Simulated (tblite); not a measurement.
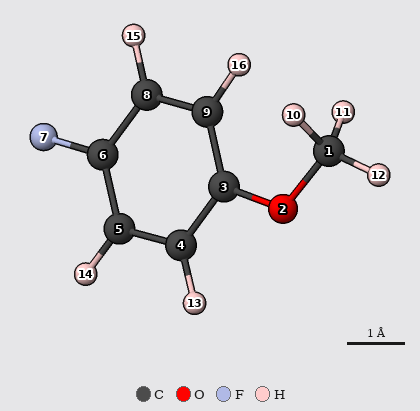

Figure 1. The structure as given in the input (ball-and-stick view, seen at a tilt; atoms are numbered from 1 in the order of the input). Bond lengths as drawn: C–C 1.37 to 1.42 Å, C–F 1.37 Å, C–H 1.08 to 1.13 Å and C–O 1.36 to 1.43 Å.

**Geometry relaxation of C₇H₇FO (part 1 of 3)**

- system: C₇H₇FO (4-fluoroanisole)
- method: GFN2-xTB geometry optimisation, gas phase (tblite 0.8.0)

## Input
```
{"job": {"kind": "relax", "xc": "GFN2-xTB", "basis": "xTB"}, "charge": 0, "multiplicity": 1}
C      2.724800     0.139100     0.108900
O      1.706200    -0.672400    -0.491300
C      0.405000    -0.358400    -0.238000
C     -0.555600    -1.178200    -0.855300
C     -1.906700    -0.949500    -0.654500
C     -2.322500     0.134200     0.082200
F     -3.649900     0.404600     0.259900
C     -1.357400     0.985600     0.688600
C      0.002800     0.726400     0.516300
H      2.662100     0.082300     1.232900
H      2.401700     1.197200    -0.142800
H      3.708000    -0.108800    -0.277100
H     -0.201900    -2.040700    -1.413000
H     -2.655700    -1.586900    -1.125600
H     -1.680300     1.850700     1.284000
H      0.704300     1.392600     1.001900
```

The first line tells a small driver script what to run in tblite; the rest is the geometry in Å.

Launch command:
```bash
OMP_NUM_THREADS=1 python <driver script> task.json out
```

## Log
```
step      E/eV     max force
  0    -743.78335    2.287
  1    -743.91465    0.902
  2    -743.95755    0.761
  3    -743.98627    0.472
  4    -743.99769    0.287
  5    -744.00280    0.231
  6    -744.00598    0.174
  7    -744.00892    0.138
  8    -744.01158    0.130
  9    -744.01346    0.114
 10    -744.01500    0.102
 11    -744.01657    0.118
 12    -744.01834    0.124
 13    -744.01997    0.108
 14    -744.02128    0.104
 15    -744.02247    0.103
 16    -744.02362    0.099
 17    -744.02459    0.079
 18    -744.02528    0.059
 19    -744.02575    0.055
 20    -744.02612    0.049
 21    -744.02643    0.046
 22    -744.02665    0.034
 23    -744.02682    0.032
 24    -744.02696    0.041
 25    -744.02708    0.042
 26    -744.02719    0.032
 27    -744.02729    0.027
 28    -744.02739    0.030
 29    -744.02750    0.032
 30    -744.02762    0.030
 31    -744.02774    0.028
 32    -744.02784    0.025
 33    -744.02795    0.032
 34    -744.02808    0.033
 35    -744.02823    0.029
 36    -744.02840    0.031
 37    -744.02857    0.032
 38    -744.02872    0.026
 39    -744.02884    0.028
 40    -744.02893    0.021
 41    -744.02899    0.022
 42    -744.02904    0.016
 43    -744.02906    0.010
```

## Trajectory as extended XYZ (Å, eV, eV/Å), 44 frames, from step=0 to step=43
```
16
Properties=species:S:1:pos:R:3:forces:R:3 step=0 energy=-743.78335
C     2.7248    0.1391    0.1089   -1.8550   1.2450   0.4890
O     1.7062   -0.6724   -0.4913    0.7090  -0.2430   0.2660
C     0.4050   -0.3584   -0.2380    0.2170  -0.3760  -0.5640
C    -0.5556   -1.1782   -0.8553    0.1710  -0.0790   0.4370
C    -1.9067   -0.9495   -0.6545   -0.1850  -0.3720  -0.5750
C    -2.3225    0.1342    0.0822    0.9250   1.3340   1.0040
F    -3.6499    0.4046    0.2599    0.6510  -0.1820  -0.1040
C    -1.3574    0.9856    0.6886   -0.8250  -0.4260  -0.3480
C     0.0028    0.7264    0.5163   -0.9420   0.4730   0.4280
H     2.6621    0.0823    1.2329    0.3250  -0.2580  -0.8960
H     2.4017    1.1972   -0.1428    1.0150  -0.7110   0.0920
H     3.7080   -0.1088   -0.2771   -0.3100  -0.1390  -0.0220
H    -0.2019   -2.0407   -1.4130   -0.1520   0.2860   0.0540
H    -2.6557   -1.5869   -1.1256    0.2750   0.1380   0.1660
H    -1.6803    1.8507    1.2840    0.1120  -0.5520  -0.3720
H     0.7043    1.3926    1.0019   -0.1340  -0.1380  -0.0550
16
Properties=species:S:1:pos:R:3:forces:R:3 step=1 energy=-743.91465
C     2.6983    0.1569    0.1159   -0.3060   0.1780  -0.0470
O     1.7163   -0.6758   -0.4875    0.1710  -0.1110   0.2590
C     0.4081   -0.3637   -0.2460    0.0630   0.4390   0.1250
C    -0.5532   -1.1793   -0.8490   -0.2270  -0.2290   0.2040
C    -1.9093   -0.9548   -0.6628    0.2230   0.6340   0.2080
C    -2.3093    0.1532    0.0966    0.1290  -0.4360  -0.2640
F    -3.6406    0.4020    0.2584    0.5150  -0.0640  -0.0260
C    -1.3692    0.9795    0.6836   -0.0370   0.3760   0.2380
C    -0.0107    0.7332    0.5224   -0.1530  -0.4050  -0.2280
H     2.6668    0.0786    1.2201    0.1710  -0.1850  -0.3900
H     2.4162    1.1870   -0.1415    0.6110   0.0480  -0.0550
H     3.7036   -0.1108   -0.2774   -0.8700   0.0840   0.2240
H    -0.2041   -2.0366   -1.4122   -0.0990   0.1740   0.0050
H    -2.6517   -1.5849   -1.1232    0.0110  -0.0320   0.0230
H    -1.6787    1.8428    1.2787    0.0040  -0.3850  -0.2530
H     0.7024    1.3907    1.0011   -0.2060  -0.0860  -0.0220
16
Properties=species:S:1:pos:R:3:forces:R:3 step=2 energy=-743.95755
C     2.6867    0.1643    0.1170    0.1340  -0.2270  -0.1420
O     1.7216   -0.6785   -0.4825   -0.1910  -0.0010   0.2280
C     0.4098   -0.3583   -0.2462   -0.0630  -0.0020  -0.0730
C    -0.5561   -1.1832   -0.8442    0.0960   0.0340   0.2560
C    -1.9066   -0.9463   -0.6616    0.0820   0.1380  -0.0490
C    -2.3039    0.1514    0.0962    0.0280  -0.1370  -0.0910
F    -3.6301    0.4004    0.2576    0.2940  -0.0430  -0.0160
C    -1.3728    0.9838    0.6860    0.1730  -0.0490  -0.0420
C    -0.0165    0.7286    0.5204    0.0440  -0.0820  -0.0360
H     2.6706    0.0748    1.2107    0.0980  -0.1320  -0.0860
H     2.4295    1.1851   -0.1420    0.3870   0.4090  -0.1320
H     3.6889   -0.1100   -0.2740   -0.7360   0.0800   0.1760
H    -0.2062   -2.0329   -1.4119   -0.0810   0.0770  -0.0290
H    -2.6505   -1.5849   -1.1222    0.1120   0.0980   0.1030
H    -1.6782    1.8347    1.2734   -0.1190  -0.0280  -0.0030
H     0.6987    1.3888    1.0006   -0.2580  -0.1350  -0.0630
16
Properties=species:S:1:pos:R:3:forces:R:3 step=3 energy=-743.98627
C     2.6802    0.1655    0.1155   -0.0060  -0.0880  -0.0520
O     1.7215   -0.6803   -0.4747   -0.3140  -0.0050   0.0890
C     0.4098   -0.3564   -0.2489   -0.0560  -0.0510   0.0310
C    -0.5551   -1.1845   -0.8356    0.1160  -0.0060   0.0630
C    -1.9038   -0.9399   -0.6633    0.0720  -0.0800  -0.0920
C    -2.2988    0.1502    0.0960    0.0300  -0.0610  -0.0740
F    -3.6174    0.3983    0.2567   -0.0070   0.0090   0.0150
C    -1.3726    0.9840    0.6856    0.2150  -0.1330  -0.0890
C    -0.0203    0.7256    0.5195    0.1400  -0.0170  -0.0270
H     2.6753    0.0696    1.2025    0.0430  -0.0710   0.1340
H     2.4463    1.1916   -0.1449    0.2500   0.3840  -0.1140
H     3.6653   -0.1082   -0.2686   -0.2190  -0.0740  -0.0390
H    -0.2093   -2.0288   -1.4123   -0.0600   0.0350  -0.0170
H    -2.6470   -1.5825   -1.1192    0.1020   0.1030   0.0860
H    -1.6803    1.8291    1.2700   -0.1540   0.1190   0.1040
H     0.6911    1.3847    0.9988   -0.1520  -0.0630  -0.0180
16
Properties=species:S:1:pos:R:3:forces:R:3 step=4 energy=-743.99769
C     2.6749    0.1663    0.1144   -0.0920   0.0550   0.0200
O     1.7165   -0.6816   -0.4695   -0.1840   0.0280   0.0230
C     0.4092   -0.3556   -0.2491   -0.0780  -0.1160   0.0450
C    -0.5532   -1.1860   -0.8308    0.0600  -0.0010  -0.0250
C    -1.9009   -0.9379   -0.6655    0.0740  -0.1210  -0.0600
C    -2.2952    0.1484    0.0946    0.0360   0.0190  -0.0310
F    -3.6116    0.3974    0.2565   -0.0900   0.0200   0.0180
C    -1.3691    0.9823    0.6842    0.0440  -0.0360  -0.0210
C    -0.0201    0.7233    0.5183    0.1040   0.0410   0.0050
H     2.6784    0.0658    1.2006    0.0030  -0.0180   0.1580
H     2.4594    1.2005   -0.1481    0.1710   0.2210  -0.0640
H     3.6510   -0.1091   -0.2672    0.0470  -0.1640  -0.1510
H    -0.2119   -2.0260   -1.4127   -0.0160  -0.0280  -0.0340
H    -2.6436   -1.5798   -1.1164    0.0450   0.0430   0.0300
H    -1.6839    1.8279    1.2699   -0.0980   0.0430   0.0530
H     0.6850    1.3819    0.9979   -0.0240   0.0150   0.0330
16
Properties=species:S:1:pos:R:3:forces:R:3 step=5 energy=-744.00280
C     2.6706    0.1680    0.1143   -0.0220   0.0850   0.0380
O     1.7115   -0.6817   -0.4666   -0.0320   0.0560   0.0000
C     0.4074   -0.3571   -0.2482   -0.0490  -0.0530   0.0840
C    -0.5517   -1.1869   -0.8290    0.0080  -0.0570  -0.0910
C    -1.8980   -0.9384   -0.6671    0.0070  -0.0570   0.0040
C    -2.2930    0.1476    0.0931    0.0150   0.0440  -0.0080
F    -3.6101    0.3974    0.2568   -0.0570   0.0060   0.0050
C    -1.3673    0.9816    0.6837   -0.0170   0.0030   0.0030
C    -0.0184    0.7228    0.5177   -0.0270   0.0460   0.0190
H     2.6800    0.0636    1.2021   -0.0190   0.0220   0.0920
H     2.4688    1.2082   -0.1506    0.1230   0.0850  -0.0240
H     3.6449   -0.1125   -0.2692    0.0540  -0.1700  -0.1470
H    -0.2133   -2.0252   -1.4135    0.0120  -0.0520  -0.0390
H    -2.6415   -1.5780   -1.1147    0.0030  -0.0080  -0.0130
H    -1.6871    1.8275    1.2703   -0.0600  -0.0080   0.0160
H     0.6820    1.3810    0.9981    0.0620   0.0590   0.0610
16
Properties=species:S:1:pos:R:3:forces:R:3 step=6 energy=-744.00598
C     2.6684    0.1701    0.1148    0.0610   0.0630   0.0300
O     1.7080   -0.6805   -0.4648    0.0640   0.0880   0.0060
C     0.4055   -0.3586   -0.2459   -0.0350  -0.0220   0.0650
C    -0.5507   -1.1886   -0.8297   -0.0320  -0.0270  -0.0620
C    -1.8963   -0.9395   -0.6678   -0.0210  -0.0030   0.0370
C    -2.2915    0.1476    0.0919   -0.0160   0.0240  -0.0060
F    -3.6101    0.3974    0.2570   -0.0060  -0.0070  -0.0080
C    -1.3663    0.9813    0.6835   -0.0890   0.0500   0.0320
C    -0.0181    0.7231    0.5176   -0.0370   0.0510   0.0450
H     2.6804    0.0629    1.2047   -0.0240   0.0520   0.0090
H     2.4766    1.2145   -0.1526    0.0950  -0.0150   0.0070
H     3.6418   -0.1177   -0.2730   -0.0040  -0.1410  -0.1020
H    -0.2139   -2.0258   -1.4148    0.0350  -0.0770  -0.0520
H    -2.6402   -1.5771   -1.1140   -0.0280  -0.0390  -0.0380
H    -1.6902    1.8271    1.2709   -0.0310  -0.0430  -0.0130
H     0.6814    1.3816    0.9995    0.0680   0.0470   0.0490
16
Properties=species:S:1:pos:R:3:forces:R:3 step=7 energy=-744.00892
C     2.6681    0.1729    0.1157    0.1110   0.0200   0.0110
O     1.7057   -0.6776   -0.4630    0.0980   0.0970   0.0080
C     0.4029   -0.3607   -0.2427    0.0070   0.0530   0.0530
C    -0.5503   -1.1904   -0.8314   -0.0350  -0.0240  -0.0310
C    -1.8952   -0.9407   -0.6678   -0.0580   0.0270   0.0400
C    -2.2908    0.1480    0.0905   -0.0350   0.0010   0.0020
F    -3.6103    0.3973    0.2570    0.0250  -0.0180  -0.0200
C    -1.3671    0.9819    0.6839   -0.0630   0.0410   0.0250
C    -0.0180    0.7246    0.5186   -0.0850   0.0170   0.0480
H     2.6804    0.0633    1.2074   -0.0110   0.0760  -0.0630
H     2.4856    1.2202   -0.1543    0.0750  -0.0840   0.0300
H     3.6386   -0.1252   -0.2784   -0.0530  -0.1000  -0.0420
H    -0.2137   -2.0280   -1.4171    0.0350  -0.0530  -0.0350
H    -2.6396   -1.5771   -1.1141   -0.0400  -0.0480  -0.0440
H    -1.6937    1.8262    1.2713   -0.0270  -0.0310  -0.0110
H     0.6820    1.3829    1.0015    0.0550   0.0240   0.0290
16
Properties=species:S:1:pos:R:3:forces:R:3 step=8 energy=-744.01158
C     2.6700    0.1759    0.1168    0.1120  -0.0290  -0.0170
O     1.7049   -0.6728   -0.4612    0.0680   0.0860   0.0070
C     0.4007   -0.3617   -0.2386    0.0190   0.0720  -0.0040
C    -0.5502   -1.1925   -0.8336   -0.0180   0.0230   0.0360
C    -1.8953   -0.9419   -0.6674   -0.0390   0.0290   0.0180
C    -2.2907    0.1485    0.0894   -0.0350  -0.0330   0.0020
F    -3.6104    0.3970    0.2566    0.0240  -0.0190  -0.0250
C    -1.3685    0.9828    0.6844   -0.0670   0.0330   0.0230
C    -0.0195    0.7265    0.5205   -0.0380  -0.0040   0.0550
H     2.6802    0.0653    1.2091    0.0140   0.0880  -0.0940
H     2.4957    1.2244   -0.1555    0.0610  -0.1050   0.0370
H     3.6349   -0.1345   -0.2846   -0.0580  -0.0610   0.0130
H    -0.2129   -2.0310   -1.4198    0.0240  -0.0090  -0.0050
H    -2.6396   -1.5778   -1.1149   -0.0430  -0.0420  -0.0390
H    -1.6979    1.8252    1.2719   -0.0270  -0.0090  -0.0040
H     0.6835    1.3845    1.0040    0.0040  -0.0200  -0.0050
16
Properties=species:S:1:pos:R:3:forces:R:3 step=9 energy=-744.01346
C     2.6730    0.1775    0.1173    0.0660  -0.0550  -0.0330
O     1.7051   -0.6678   -0.4598    0.0070   0.0440  -0.0120
C     0.3993   -0.3615   -0.2358    0.0260   0.0890  -0.0280
C    -0.5503   -1.1934   -0.8345    0.0040   0.0280   0.0580
C    -1.8959   -0.9427   -0.6670   -0.0190   0.0020  -0.0140
C    -2.2912    0.1485    0.0888   -0.0270  -0.0400   0.0080
F    -3.6104    0.3964    0.2560   -0.0010  -0.0160  -0.0260
C    -1.3708    0.9839    0.6851   -0.0120  -0.0030   0.0070
C    -0.0209    0.7279    0.5230   -0.0410  -0.0300   0.0380
H     2.6803    0.0683    1.2088    0.0400   0.0800  -0.0710
H     2.5042    1.2257   -0.1556    0.0540  -0.0730   0.0240
H     3.6318   -0.1425   -0.2890   -0.0150  -0.0430   0.0380
H    -0.2119   -2.0333   -1.4218    0.0050   0.0490   0.0350
H    -2.6404   -1.5789   -1.1161   -0.0240  -0.0190  -0.0210
H    -1.7016    1.8245    1.2724   -0.0380   0.0210   0.0120
H     0.6846    1.3853    1.0057   -0.0250  -0.0350  -0.0160
16
Properties=species:S:1:pos:R:3:forces:R:3 step=10 energy=-744.01500
C     2.6763    0.1779    0.1170    0.0100  -0.0580  -0.0400
O     1.7054   -0.6633   -0.4592   -0.0450   0.0010  -0.0320
C     0.3987   -0.3596   -0.2343    0.0050   0.0560  -0.0500
C    -0.5503   -1.1937   -0.8341    0.0190   0.0430   0.0650
C    -1.8968   -0.9434   -0.6671    0.0070  -0.0140  -0.0270
C    -2.2920    0.1479    0.0886   -0.0090  -0.0380   0.0090
F    -3.6106    0.3957    0.2549   -0.0310  -0.0120  -0.0240
C    -1.3729    0.9846    0.6857   -0.0170  -0.0220   0.0070
C    -0.0231    0.7284    0.5257    0.0010  -0.0240   0.0250
H     2.6813    0.0723    1.2074    0.0580   0.0580  -0.0220
H     2.5118    1.2253   -0.1553    0.0510  -0.0210  -0.0010
H     3.6295   -0.1497   -0.2918    0.0440  -0.0390   0.0410
H    -0.2111   -2.0339   -1.4226   -0.0040   0.0830   0.0590
H    -2.6414   -1.5802   -1.1175   -0.0010   0.0010  -0.0050
H    -1.7052    1.8243    1.2730   -0.0390   0.0260   0.0140
H     0.6850    1.3853    1.0068   -0.0490  -0.0400  -0.0180
16
Properties=species:S:1:pos:R:3:forces:R:3 step=11 energy=-744.01657
C     2.6797    0.1773    0.1161   -0.0360  -0.0430  -0.0380
O     1.7050   -0.6587   -0.4591   -0.0710  -0.0400  -0.0520
C     0.3981   -0.3566   -0.2337   -0.0110   0.0270  -0.0420
C    -0.5500   -1.1931   -0.8325    0.0090   0.0390   0.0420
C    -1.8975   -0.9443   -0.6676    0.0230  -0.0270  -0.0280
C    -2.2929    0.1465    0.0885   -0.0090  -0.0180   0.0130
F    -3.6112    0.3947    0.2533   -0.0500  -0.0110  -0.0230
C    -1.3756    0.9850    0.6867    0.0070  -0.0420   0.0080
C    -0.0252    0.7285    0.5289   -0.0090  -0.0120   0.0010
H     2.6835    0.0774    1.2054    0.0660   0.0250   0.0270
H     2.5207    1.2243   -0.1551    0.0460   0.0290  -0.0340
H     3.6280   -0.1578   -0.2938    0.0950  -0.0400   0.0360
H    -0.2102   -2.0329   -1.4222   -0.0030   0.0960   0.0690
H    -2.6425   -1.5815   -1.1190    0.0250   0.0190   0.0100
H    -1.7095    1.8244    1.2737   -0.0370   0.0190   0.0110
H     0.6845    1.3845    1.0077   -0.0470  -0.0200  -0.0010
16
Properties=species:S:1:pos:R:3:forces:R:3 step=12 energy=-744.01834
C     2.6832    0.1758    0.1142   -0.0520  -0.0170  -0.0280
O     1.7035   -0.6539   -0.4601   -0.0630  -0.0610  -0.0560
C     0.3972   -0.3524   -0.2336   -0.0310  -0.0140  -0.0220
C    -0.5497   -1.1918   -0.8299    0.0010   0.0340   0.0060
C    -1.8979   -0.9454   -0.6684    0.0110  -0.0100  -0.0030
C    -2.2943    0.1445    0.0887   -0.0050   0.0060   0.0130
F    -3.6128    0.3932    0.2509   -0.0590  -0.0130  -0.0220
C    -1.3788    0.9848    0.6881   -0.0170  -0.0450   0.0180
C    -0.0284    0.7284    0.5326    0.0100   0.0130  -0.0210
H     2.6873    0.0840    1.2034    0.0600  -0.0180   0.0540
H     2.5324    1.2237   -0.1555    0.0390   0.0540  -0.0710
H     3.6278   -0.1683   -0.2955    0.1140  -0.0340   0.0350
H    -0.2092   -2.0300   -1.4205    0.0100   0.0800   0.0600
H    -2.6432   -1.5827   -1.1206    0.0470   0.0260   0.0190
H    -1.7154    1.8247    1.2746   -0.0250  -0.0070  -0.0020
H     0.6831    1.3834    1.0087   -0.0400   0.0060   0.0200
16
Properties=species:S:1:pos:R:3:forces:R:3 step=13 energy=-744.01997
C     2.6861    0.1740    0.1117   -0.0330   0.0090  -0.0120
O     1.7012   -0.6502   -0.4619   -0.0240  -0.0500  -0.0400
C     0.3958   -0.3482   -0.2338   -0.0240  -0.0340   0.0110
C    -0.5496   -1.1898   -0.8272   -0.0340   0.0290  -0.0270
C    -1.8984   -0.9464   -0.6691    0.0080   0.0070   0.0230
C    -2.2959    0.1424    0.0890   -0.0280   0.0270   0.0140
F    -3.6151    0.3914    0.2481   -0.0490  -0.0160  -0.0200
C    -1.3825    0.9840    0.6900   -0.0040  -0.0380   0.0240
C    -0.0313    0.7284    0.5359   -0.0130   0.0360  -0.0350
H     2.6923    0.0901    1.2021    0.0410  -0.0540   0.0410
H     2.5447    1.2238   -0.1573    0.0300   0.0380  -0.0970
H     3.6291   -0.1792   -0.2961    0.0870  -0.0180   0.0400
H    -0.2079   -2.0256   -1.4177    0.0280   0.0380   0.0310
H    -2.6431   -1.5836   -1.1220    0.0520   0.0210   0.0170
H    -1.7216    1.8246    1.2754   -0.0130  -0.0310  -0.0110
H     0.6809    1.3823    1.0102   -0.0230   0.0370   0.0420
16
Properties=species:S:1:pos:R:3:forces:R:3 step=14 energy=-744.02128
C     2.6882    0.1724    0.1094    0.0050   0.0220   0.0010
O     1.6990   -0.6482   -0.4641    0.0200  -0.0170  -0.0080
C     0.3944   -0.3453   -0.2339   -0.0130  -0.0290   0.0360
C    -0.5503   -1.1875   -0.8253   -0.0190   0.0170  -0.0450
C    -1.8986   -0.9468   -0.6691   -0.0280   0.0330   0.0440
C    -2.2979    0.1411    0.0895   -0.0300   0.0310   0.0090
F    -3.6179    0.3896    0.2454   -0.0380  -0.0150  -0.0150
C    -1.3853    0.9826    0.6920   -0.0270  -0.0190   0.0230
C    -0.0339    0.7290    0.5378    0.0040   0.0410  -0.0370
H     2.6971    0.0939    1.2015    0.0130  -0.0720   0.0010
H     2.5549    1.2243   -0.1606    0.0210  -0.0020  -0.1020
H     3.6316   -0.1879   -0.2955    0.0340   0.0000   0.0460
H    -0.2063   -2.0214   -1.4149    0.0370  -0.0020   0.0010
H    -2.6421   -1.5839   -1.1227    0.0410   0.0070   0.0090
H    -1.7268    1.8239    1.2758   -0.0030  -0.0440  -0.0110
H     0.6786    1.3821    1.0120   -0.0180   0.0500   0.0480
```

Cost: the GFN2-xTB geometry optimisation behind this (16 atoms in its input) took 0.39 s (wall time) on one thread of Arm Neoverse N1. The host was shared with other jobs.
